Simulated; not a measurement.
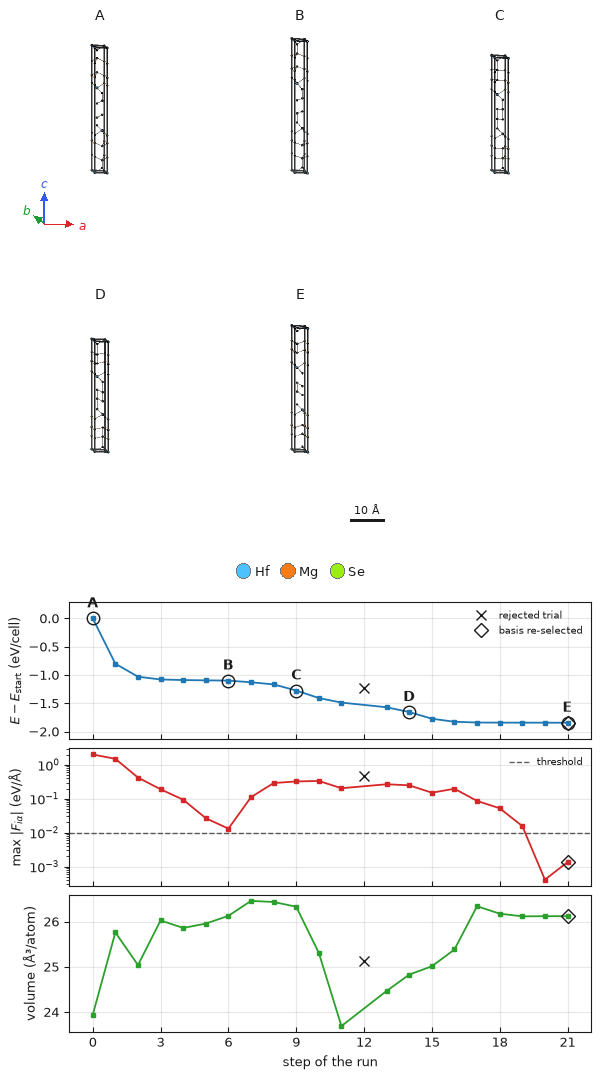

Frames of a relaxation of solid HfMg₂Se₄ (built on the MgIn2Se4-166 type type), marked on the history of the run. Style: ball-and-stick. Shown: the conventional cell (3 times the calculation's cell), slightly off an axis. Lengths and directions refer to the drawn axes.

Method: DFT, PBEsol, plane waves, PAW.

The input:
```yaml
crystal:
  lattice:
    - [1.94298555, 1.12178323, 12.81479373]
    - [-1.94298555, 1.12178323, 12.81479373]
    - [0.0, -2.24356646, 12.81479373]
  atoms:
    - { symbol: Hf, position: [0.0, 0.0, 0.0] }
    - { symbol: Mg, position: [0.76199211, 0.76199211, 0.76199211] }
    - { symbol: Mg, position: [0.23800789, 0.23800789, 0.23800789] }
    - { symbol: Se, position: [0.8748172, 0.8748172, 0.8748172] }
    - { symbol: Se, position: [0.70011359, 0.70011359, 0.70011359] }
    - { symbol: Se, position: [0.1251828, 0.1251828, 0.1251828] }
    - { symbol: Se, position: [0.29988641, 0.29988641, 0.29988641] }
kpoints:
  mp_grid: { grid: [6, 6, 6] }
hamiltonian:
  xc: pbesol
scf:
  occupations: { method: fermi_dirac, width: 0.03 }
relax:
  f_tol: 0.01
  cell: {}
  max_steps: 120
```

Command:
```bash
dft run input.yaml --threads 4 --pin off --max-ram 4608MiB --backend cpu --events-out ev --progress --plain --runs-dir out
```

What happens along the run?

Answer. The energy falls by 1.844 eV per cell of the calculation in 19 accepted moves (21 points after the start). Largest force component: 2 eV/Å at the start, 0.0013 eV/Å at the end. Pressure: 7.15 GPa at the start and 0.00 GPa at the end. The line search rejected the trial step at point 12 of the run, counted from 0. The SCF was repeated once at an unchanged geometry on a basis and grid sized afresh for the cell, which shifted the energy by 1.6 meV per cell of the calculation at most. The largest moves relative to the cell, 1.70 Å, are those of Mg2 and Mg3. Mg3 goes along −c. Largest moves by element: Mg 1.70 Å, Se 0.15 Å. Hf stays in place. Cell: a = b 3.886 → 4.082 Å (+5.1 %), c 38.444 → 38.003 Å (−1.1 %). Volume +9.1 %. Among the contacts that change: Mg2–Se4 4.337 → 2.735 Å, Mg2–Se5 2.379 → 3.937 Å, Hf1–Se5 2.586 → 2.734 Å, Mg2–Se6 2.520 → 2.463 Å. New near contacts form, among them: Mg2–Se4 (4.34 → 2.73 Å), Mg3–Se6 (4.34 → 2.73 Å). Near contacts open, among them: Mg2–Se5 (2.38 → 3.94 Å), Mg3–Se7 (2.38 → 3.94 Å). Bond angles that change, for instance: Mg2–Se6–Mg2 100.9° → 112.0°, Se6–Mg2–Se6 100.9° → 112.0°. The space group stays R-3m (No. 166). The run took 2.1 min on 4 threads of Arm Neoverse V1, on a shared host, peak memory 0.78 GiB. Energy changes below include the shifts from bases selected anew. From step 0 to 6: Mg atoms move most (0.45 Å), volume +9.1 %, energy −1.099 eV per cell of the calculation. From step 6 to 9: Mg atoms move most (0.50 Å), volume +0.8 %, energy −0.175 eV per cell of the calculation. From step 9 to 14: Mg atoms move most (0.39 Å), volume −5.7 %, energy −0.381 eV per cell of the calculation. From step 14 to 21: Mg atoms move most (0.30 Å), volume +5.2 %, energy −0.189 eV per cell of the calculation.

```
step  E − E(0), meV/atom  largest force component, eV/Å  pressure, GPa  volume, Å³/atom                      note
   0                0.00                         2.0288           7.15           23.941                          
   1             -114.29                         1.5083          -0.47           25.760                          
   2             -147.11                         0.4223           0.12           25.039                          
   3             -154.06                         0.1906           0.09           26.024                          
   4             -155.53                         0.0937           0.16           25.859                          
   5             -156.29                         0.0267           0.13           25.955                          
   6             -156.94                         0.0131           0.01           26.127                          
   7             -161.17                         0.1115          -0.50           26.457                          
   8             -166.48                         0.2911          -1.08           26.433                          
   9             -181.94                         0.3246          -2.06           26.328                          
  10             -200.96                         0.3354          -1.12           25.307                          
  11             -212.46                         0.2045           2.16           23.690                          
  12             -176.71                         0.4645          -3.12           25.127                  rejected
  13             -224.21                         0.2682           0.17           24.467                          
  14             -236.36                         0.2488          -0.29           24.828                          
  15             -253.15                         0.1513          -0.01           25.012                          
  16             -260.88                         0.1973           0.32           25.383                          
  17             -262.76                         0.0862           0.09           26.340                          
  18             -263.05                         0.0525          -0.13           26.175                          
  19             -263.15                         0.0156           0.04           26.115                          
  20             -263.16                         0.0004           0.00           26.119                          
  21             -263.39                         0.0013           0.00           26.119  same geometry, new basis
```
